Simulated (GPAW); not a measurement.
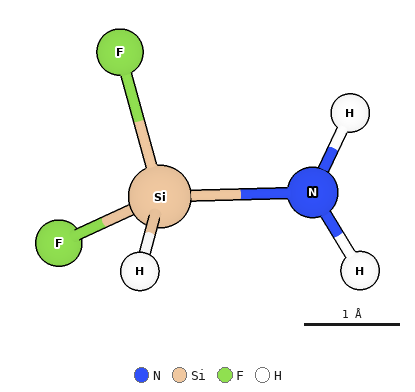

The input geometry (ball-and-stick view, seen at a tilt). Bond lengths as drawn: F–Si 1.59 to 1.60 Å, H–N 1.00 to 1.01 Å, H–Si 1.44 Å and N–Si 1.70 Å.

# Property calculation, with input and output: SiNH3F2

System: SiNH3F2, SMILES N[SiH](F)F.
Method: PBE/real-space grid, scalar-relativistic datasets (GPAW 26.7.0).

The geometry comes from this level: GFN2-xTB.

### The input (calc.py)
```python
import numpy as np
from ase.io import read
from ase.units import Debye
from gpaw import GPAW

system = read('molecule.sdf')
system.center(vacuum=4.5)

gpaw_calc = GPAW(mode='fd',
                 xc='PBE',
                 maxiter=100,
                 symmetry='off',
                 h=0.18,
                 txt='molecule.txt')
system.calc = gpaw_calc

energy = system.get_potential_energy()
print(f'Energy: {energy:.5f} eV')
forces = system.get_forces()
print('Forces (eV/Ang)')
for symbol, f in zip(system.symbols, forces):
    print(f'{symbol:2} {f[0]:9.4f} {f[1]:9.4f} {f[2]:9.4f}')
dipole = system.get_dipole_moment() / Debye
print(f'Dipole                  {np.linalg.norm(dipole):.3f} D')
homo, lumo = gpaw_calc.get_homo_lumo()
print(f'HOMO = {homo:.3f} eV')
print(f'LUMO = {lumo:.3f} eV')
print(f'Gap: {lumo - homo:.3f} eV')
```

### File molecule.sdf
```

     RDKit          3D

  7  6  0  0  0  0  0  0  0  0999 V2000
   -0.5036    0.9206   -0.1820 N   0  0  0  0  0  0  0  0  0  0  0  0
    0.4100   -0.4954    0.0245 Si  0  0  0  0  0  4  0  0  0  0  0  0
    0.8481   -0.5078    1.5573 F   0  0  0  0  0  0  0  0  0  0  0  0
   -0.4240   -1.8571   -0.1105 F   0  0  0  0  0  0  0  0  0  0  0  0
   -0.9586    1.1512   -1.0458 H   0  0  0  0  0  0  0  0  0  0  0  0
   -0.9213    1.3916    0.6025 H   0  0  0  0  0  0  0  0  0  0  0  0
    1.5494   -0.6031   -0.8460 H   0  0  0  0  0  0  0  0  0  0  0  0
  2  1  1  0
  3  2  1  0
  4  2  1  0
  5  1  1  0
  6  1  1  0
  7  2  1  0
M  END
$$$$
```

Machine: 1 thread of Arm Neoverse V1, 24 GiB of memory available, shared host.

Run as:
```bash
python3 -u calc.py | tee calc.out
```

### The program's output
```
Energy: -36.94675 eV
Forces (eV/Ang)
N     0.3808   -0.2045   -0.0429
Si   -0.6721    0.3353    0.2788
F     0.5667    0.1975    0.7893
F    -0.3568   -0.5662   -0.3866
H    -0.1954    0.1531   -0.4353
H    -0.1625    0.1316    0.3245
H     0.6015   -0.0485   -0.5520
Dipole                  2.512 D
HOMO = -6.873 eV
LUMO = -0.746 eV
Gap: 6.127 eV
```

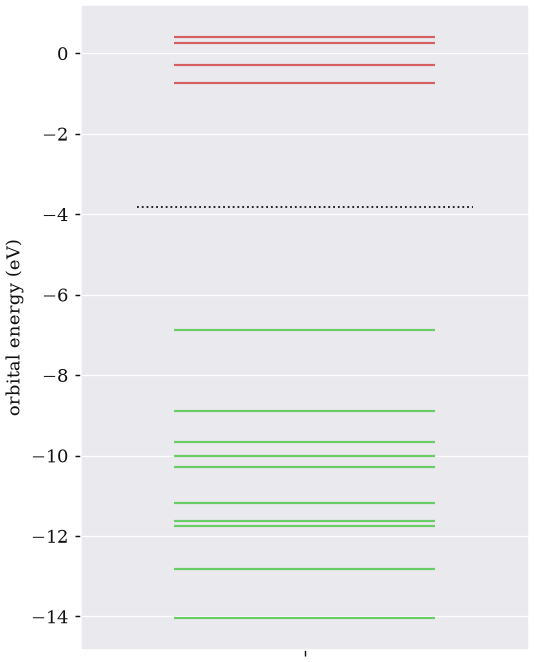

Orbital energies near the frontier; the dotted line parts filled from empty levels, and levels within 0.02 eV of each other stand side by side. Highest filled −6.87 eV, lowest empty −0.75 eV, 6.12 eV apart.

### Results in brief

| quantity | value |
| --- | --- |
| outcome | converged |
| energy relative to the program's reference atoms | −36.9468 eV |
| largest force | 0.992 eV/Å |
| HOMO | −6.87 eV |
| LUMO | −0.75 eV |
| dipole moment | 2.51 D |
| wall time | 23 s |
| peak memory | 0.8 GiB |
